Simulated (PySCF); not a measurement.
Interaction-energy calculation of CH$_{9}$N$_{2}$ (charge +1)

System: CH$_{9}$N$_{2}$, charge +1.
Method: wB97M-D3(BJ)/def2-TZVPD interaction energy, counterpoise and uncorrected, gas phase (PySCF 2.14.0).

The geometry comes from this level: PBE0-D3(BJ)/def2-SVPD.

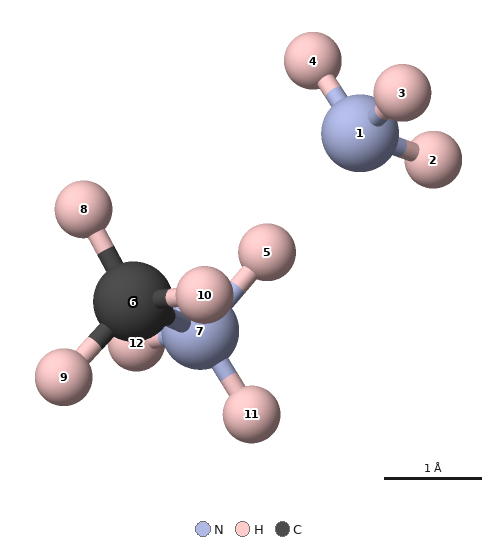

Figure 1. The input geometry (ball-and-stick view, seen at a tilt; atoms are numbered from 1 in the order of the input).

### Input
```
{"job": {"kind": "inter", "xc": "wB97M-D3(BJ)", "basis": "def2-TZVPD", "pairs": false}, "charge": 1, "multiplicity": 1, "parts": [{"atoms": "0-4", "charge": 1, "multiplicity": 1}, {"atoms": "5-11", "charge": 0, "multiplicity": 1}]}
N      0.016493    -0.137680     0.174148
H     -0.502065     0.235052     0.969578
H      0.943459     0.285034     0.219837
H      0.149753    -1.130419     0.366227
H     -0.745525     0.123061    -1.220571
C     -0.224042     0.234652    -3.296909
N     -1.225754     0.279650    -2.207102
H      0.307768    -0.721394    -3.247242
H     -0.716746     0.333202    -4.269556
H      0.486629     1.056123    -3.158358
H     -1.717545     1.175933    -2.189131
H     -1.938151    -0.443960    -2.327378
```

The first line tells a small driver script what to run in PySCF; the rest is the geometry in Å.

Machine: 1 CPU thread, shared host.

Command:
```bash
OMP_NUM_THREADS=1 python <driver script> task.json out
```

### Output
```
part 1, own basis, geometry of the cluster
coarse grid: 15008 points
cycle   1  E = -56.8093461952  dE =  9.269e-02  |g| = 2.039e-01  |ddm| = 1.166e+00
cycle   2  E = -56.8211111478  dE = -1.176e-02  |g| = 1.448e-01  |ddm| = 2.266e-01
cycle   3  E = -56.8249719392  dE = -3.861e-03  |g| = 4.170e-02  |ddm| = 7.724e-02
cycle   4  E = -56.8253588747  dE = -3.869e-04  |g| = 2.410e-03  |ddm| = 2.076e-02
cycle   5  E = -56.8253612150  dE = -2.340e-06  |g| = 3.605e-04  |ddm| = 5.349e-03
final grid: 32480 points
cycle   6  E = -56.8253547570  dE = -7.405e-08  |g| = 2.162e-04  |ddm| = 1.286e-03
cycle   7  E = -56.8253547615  dE = -4.500e-09  |g| = 2.273e-04  |ddm| = 2.924e-04
cycle   8  E = -56.8253547713  dE = -9.836e-09  |g| = 1.704e-05  |ddm| = 9.644e-05
cycle   9  E = -56.8253547716  dE = -2.175e-10  |g| = 1.092e-06  |ddm| = 5.399e-05
converged SCF energy = -56.8253547716

part 2, own basis, geometry of the cluster
coarse grid: 22664 points
cycle   1  E = -95.8921981185  dE = -2.632e-02  |g| = 2.674e-01  |ddm| = 1.752e+00
cycle   2  E = -95.9001485521  dE = -7.950e-03  |g| = 2.290e-01  |ddm| = 7.637e-01
cycle   3  E = -95.9100227192  dE = -9.874e-03  |g| = 2.669e-02  |ddm| = 2.162e-01
cycle   4  E = -95.9101909076  dE = -1.682e-04  |g| = 6.159e-03  |ddm| = 5.750e-02
cycle   5  E = -95.9102048400  dE = -1.393e-05  |g| = 1.534e-03  |ddm| = 2.046e-02
cycle   6  E = -95.9102058928  dE = -1.053e-06  |g| = 6.310e-04  |ddm| = 6.750e-03
final grid: 49064 points
cycle   7  E = -95.9101610991  dE = -1.452e-07  |g| = 3.708e-04  |ddm| = 4.386e-03
cycle   8  E = -95.9101611301  dE = -3.107e-08  |g| = 2.882e-04  |ddm| = 1.526e-03
cycle   9  E = -95.9101611497  dE = -1.958e-08  |g| = 4.034e-05  |ddm| = 3.505e-04
cycle  10  E = -95.9101611519  dE = -2.141e-09  |g| = 2.625e-05  |ddm| = 5.419e-04
cycle  11  E = -95.9101611522  dE = -3.008e-10  |g| = 4.090e-06  |ddm| = 1.482e-04
converged SCF energy = -95.9101611522

part 1, own basis, relaxed alone
coarse grid: 15008 points
cycle   1  E = -56.9068920826  dE =  2.619e-01  |g| = 2.307e-01  |ddm| = 1.191e+00
cycle   2  E = -56.9207658880  dE = -1.387e-02  |g| = 1.625e-01  |ddm| = 2.218e-01
cycle   3  E = -56.9252911507  dE = -4.525e-03  |g| = 2.586e-02  |ddm| = 7.850e-02
cycle   4  E = -56.9254465668  dE = -1.554e-04  |g| = 2.304e-03  |ddm| = 1.489e-02
cycle   5  E = -56.9254481173  dE = -1.550e-06  |g| = 2.204e-04  |ddm| = 4.339e-03
final grid: 32480 points
cycle   6  E = -56.9254439798  dE = -3.057e-08  |g| = 9.421e-05  |ddm| = 1.173e-03
cycle   7  E = -56.9254439820  dE = -2.226e-09  |g| = 7.432e-05  |ddm| = 2.446e-04
cycle   8  E = -56.9254439830  dE = -9.623e-10  |g| = 9.087e-06  |ddm| = 4.889e-05
converged SCF energy = -56.9254439830

part 2, own basis, relaxed alone
coarse grid: 22664 points
cycle   1  E = -95.8934280880  dE =  1.579e-02  |g| = 2.660e-01  |ddm| = 1.745e+00
cycle   2  E = -95.9015456697  dE = -8.118e-03  |g| = 2.241e-01  |ddm| = 7.212e-01
cycle   3  E = -95.9109416398  dE = -9.396e-03  |g| = 2.612e-02  |ddm| = 2.001e-01
cycle   4  E = -95.9111048276  dE = -1.632e-04  |g| = 5.960e-03  |ddm| = 5.749e-02
cycle   5  E = -95.9111181401  dE = -1.331e-05  |g| = 1.302e-03  |ddm| = 2.057e-02
cycle   6  E = -95.9111190257  dE = -8.856e-07  |g| = 5.649e-04  |ddm| = 7.137e-03
final grid: 49064 points
cycle   7  E = -95.9111029401  dE = -1.147e-07  |g| = 3.317e-04  |ddm| = 4.645e-03
cycle   8  E = -95.9111029640  dE = -2.390e-08  |g| = 2.585e-04  |ddm| = 1.354e-03
cycle   9  E = -95.9111029795  dE = -1.542e-08  |g| = 3.405e-05  |ddm| = 2.996e-04
cycle  10  E = -95.9111029810  dE = -1.572e-09  |g| = 2.136e-05  |ddm| = 4.762e-04
cycle  11  E = -95.9111029812  dE = -1.797e-10  |g| = 3.218e-06  |ddm| = 1.086e-04
converged SCF energy = -95.9111029812

cluster
final grid: 81544 points
cycle   1  E = -152.8747976270  dE = -2.037e-01  |g| = 1.799e-01  |ddm| = 1.801e+00
cycle   2  E = -152.8874959760  dE = -1.270e-02  |g| = 7.963e-02  |ddm| = 4.122e-01
cycle   3  E = -152.8891188710  dE = -1.623e-03  |g| = 3.095e-02  |ddm| = 1.134e-01
cycle   4  E = -152.8894211463  dE = -3.023e-04  |g| = 1.274e-02  |ddm| = 6.714e-02
cycle   5  E = -152.8894623389  dE = -4.119e-05  |g| = 1.376e-03  |ddm| = 2.542e-02
cycle   6  E = -152.8894628795  dE = -5.406e-07  |g| = 8.118e-04  |ddm| = 4.217e-03
cycle   7  E = -152.8894630237  dE = -1.442e-07  |g| = 1.070e-04  |ddm| = 1.213e-03
cycle   8  E = -152.8894630277  dE = -4.006e-09  |g| = 3.342e-05  |ddm| = 3.210e-04
cycle   9  E = -152.8894630281  dE = -3.162e-10  |g| = 9.662e-06  |ddm| = 8.665e-05
converged SCF energy = -152.8894630281

part 1 in the basis of the cluster
final grid: 81544 points
cycle   1  E = -56.8254993481  dE = -1.530e-04  |g| = 2.072e-03  |ddm| = 5.360e-01
cycle   2  E = -56.8255008939  dE = -1.546e-06  |g| = 2.775e-04  |ddm| = 6.425e-02
cycle   3  E = -56.8255009269  dE = -3.302e-08  |g| = 1.060e-04  |ddm| = 8.066e-03
cycle   4  E = -56.8255009290  dE = -2.119e-09  |g| = 3.543e-05  |ddm| = 1.354e-04
cycle   5  E = -56.8255009293  dE = -2.640e-10  |g| = 1.540e-06  |ddm| = 9.423e-05
converged SCF energy = -56.8255009293

part 2 in the basis of the cluster
final grid: 81544 points
cycle   1  E = -95.9103823081  dE = -2.239e-04  |g| = 3.228e-03  |ddm| = 1.240e+00
cycle   2  E = -95.9103902431  dE = -7.935e-06  |g| = 7.335e-04  |ddm| = 1.989e-01
cycle   3  E = -95.9103907582  dE = -5.152e-07  |g| = 4.617e-04  |ddm| = 4.285e-02
cycle   4  E = -95.9103908066  dE = -4.837e-08  |g| = 6.449e-05  |ddm| = 2.587e-03
cycle   5  E = -95.9103908116  dE = -4.993e-09  |g| = 1.536e-05  |ddm| = 1.801e-03
cycle   6  E = -95.9103908117  dE = -1.422e-10  |g| = 7.007e-06  |ddm| = 1.107e-04
converged SCF energy = -95.9103908117

Interaction energy (kcal/mol)
  counterpoise      -97.957
  uncorrected       -98.199
  dispersion part    -1.589
  deformation        63.212
  binding           -34.745

Decomposition of the uncorrected value (kcal/mol)
  electrostatic     -62.326
  Pauli             102.755
  orbital          -137.039
  dispersion         -1.589

Charge of each part in the cluster: 0.671 0.329
```

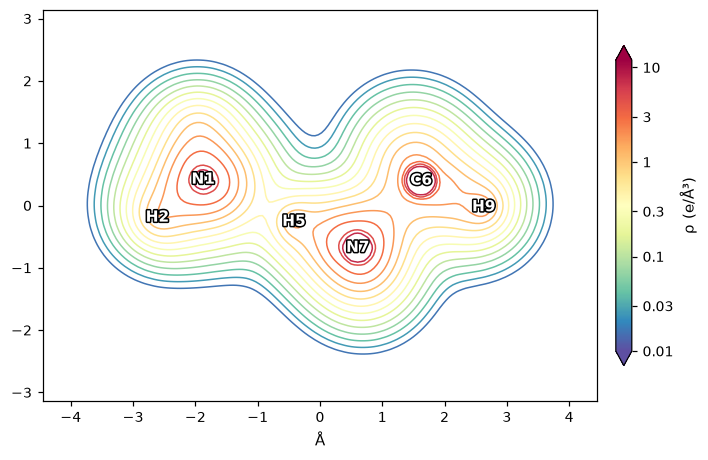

Figure 2. Total electron density on the plane of atoms N7, C6 and H9. N1···H5 (1.61 Å): ρ is about 0.9 e/Å³ halfway, with its minimum of 0.47 e/Å³ about 1.1 Å from N; by its geometry a hydrogen bond between the two molecules, with no shared pair. C–N (1.48 Å): ρ is about 1.8 e/Å³ halfway. N–H (1.02 Å): ρ at the midpoint is about 2.9 e/Å³, with its minimum of 2.2 e/Å³ about 0.8 Å from N. C–H (1.09 Å): ρ at the midpoint is about 2.1 e/Å³.

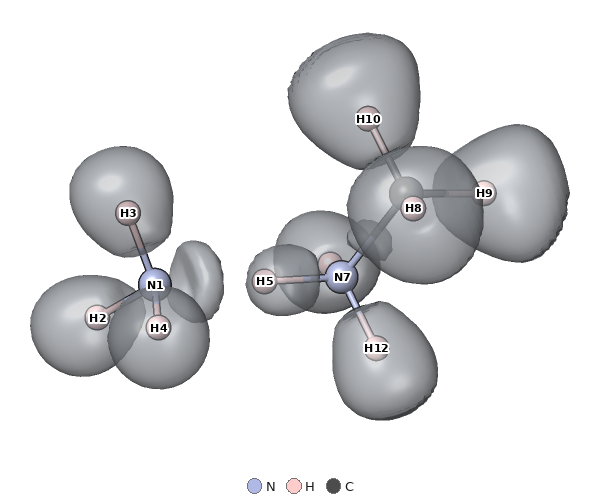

Figure 3. Isosurface of the electron localisation function at 0.85 (grey), seen at an oblique angle. Only the valence region is drawn (cores and ρ < 0.01 e/Å³ removed). Values along some short contacts: N1···H5 (1.61 Å): the ELF peaks at about 0.95 between the atoms (a closed-shell contact with the geometry of a hydrogen bond). C–N (1.48 Å): the ELF peaks at about 0.95 between the atoms, which marks a shared electron pair.

### Summary

```json
{"quantity": "outcome", "value": "converged"}
{"quantity": "total energy", "value": "−152.899746 hartree"}
{"quantity": "interaction energy, counterpoise-corrected", "value": "−97.96 kcal/mol"}
{"quantity": "HOMO", "value": "−16.06 eV"}
{"quantity": "LUMO", "value": "−3.46 eV"}
{"quantity": "wall time", "value": "64 s"}
{"quantity": "peak memory", "value": "0.61 GiB"}
```

Hardware used: one thread of Arm Neoverse V1. The machine was shared with other jobs.
